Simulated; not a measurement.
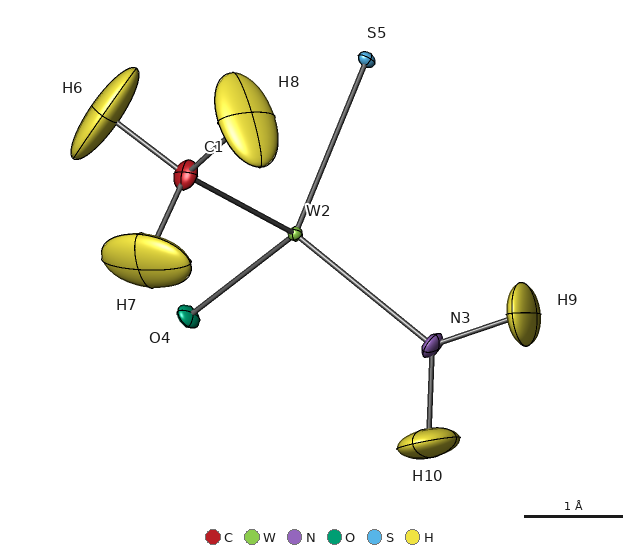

Displacement ellipsoids at the 50 % level, from the internal vibrations of the free molecule (harmonic, no overall translation or rotation; no half-axis is drawn under 0.075 Å). The species is neutral and a spin singlet. Vibrations computed with RKS PBE0-D4/def2-TZVP, core potentials on W. Temperature: 400 K.

List U_eq and the three principal root-mean-square amplitudes for each kind of atom.

| atom | U_eq (Å²) | rms amplitudes (Å) |
| --- | --- | --- |
| C1 | 0.0072 | 0.055, 0.087, 0.106 |
| W2 | 0.00025 | 0.012, 0.016, 0.018 |
| N3 | 0.0069 | 0.045, 0.089, 0.104 |
| O4 | 0.0055 | 0.037, 0.083, 0.091 |
| S5 | 0.0027 | 0.036, 0.052, 0.064 |
| H6 | 0.0627 | 0.102, 0.209, 0.366 |
| H7 | 0.0597 | 0.109, 0.208, 0.352 |
| H8 | 0.0619 | 0.099, 0.208, 0.364 |
| H9 | 0.0411 | 0.091, 0.211, 0.266 |
| H10 | 0.0407 | 0.096, 0.203, 0.268 |

Cost: a run of the PBE0-D4/def2-TZVP vibrational analysis behind this (10 atoms in its input) needed 2.4 min of wall time on 4 threads of Arm Neoverse V2. The host was shared, and the program was a development build.
